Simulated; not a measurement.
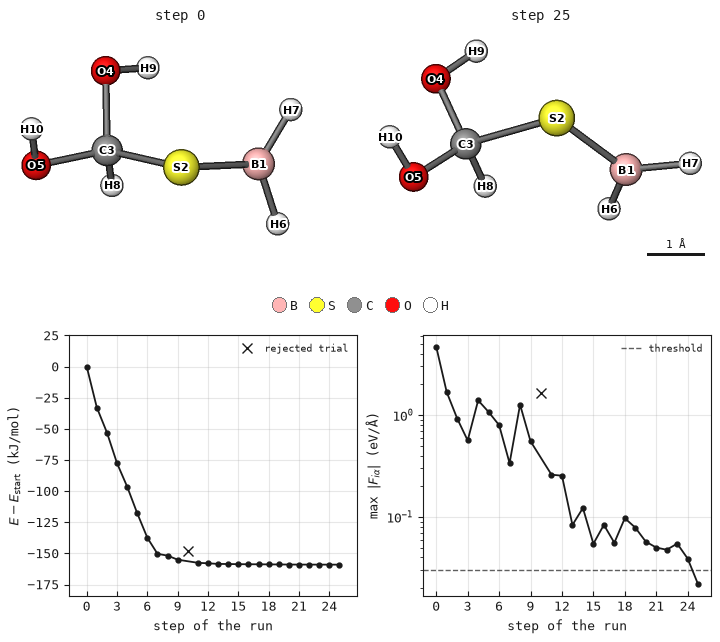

First and last geometry of a relaxation of CH₅BO₂S (coarse preliminary run), with the history of the run. Style: ball-and-stick. Shown at a tilt.

The start comes from a force field.

All numbers below come from an electronic-structure code, RKS PBE-D4/def2-SVP.

Input
```yaml
crystal:
  periodic: [false, false, false]
  atoms:
    - {symbol: B, position_ang: [-1.354500, 0.492600, 1.202700]}
    - {symbol: S, position_ang: [0.007200, 1.350500, 0.241000]}
    - {symbol: C, position_ang: [0.427800, -0.132700, -0.740000]}
    - {symbol: O, position_ang: [1.225200, -1.039000, 0.081100]}
    - {symbol: O, position_ang: [1.276500, 0.233200, -1.820600]}
    - {symbol: H, position_ang: [-2.497900, 0.570100, 0.747000]}
    - {symbol: H, position_ang: [-1.162900, 0.001000, 2.223900]}
    - {symbol: H, position_ang: [-0.419400, -0.585900, -1.155600]}
    - {symbol: H, position_ang: [0.470600, -1.558200, 0.616500]}
    - {symbol: H, position_ang: [2.110600, 0.617300, -1.393000]}
basis:
  gaussian: {orbitals: def2-SVP}
hamiltonian: {xc: pbe, dispersion: d4}
relax: {f_tol: 0.03, max_steps: 200}
```

Launched with:
```bash
dft run in.yaml --threads 4 --pin off --events-out ev --progress --plain --max-ram 10444MiB
```

Did the run converge, and what did it change?

Answer. It converged. Over 24 accepted moves (25 points after the start) the energy falls by 159.0 kJ/mol. The largest force component goes from 4.7 to 0.022 eV/Å. The line search rejected the trial step at point 10 of the run, counted from 0. H7 moves most after the best rigid fit: 1.39 Å. By element the largest moves are H 1.39 Å, S 0.97 Å, O 0.61 Å, B 0.20 Å, C 0.13 Å. Some distances before and after: S2–C3 1.827 → 1.943 Å, B1–S2 1.875 → 1.766 Å, O4–H9 1.061 → 0.976 Å, C3–O4 1.460 → 1.388 Å. Among the angles between lasting bonds that change: S2–C3–H8 112.2° → 103.6°, B1–S2–C3 94.1° → 102.5°, C3–O4–H9 101.5° → 108.4°. Among other motions, groups turn about B1–S2 by about 90°, S2–C3 by about 45°, C3–O4 by about 30°.

Cost: the run behind this (10 atoms in its input) needed 28 s of wall time on 4 threads of Arm Neoverse V1. The host was shared, and the program was a development build.
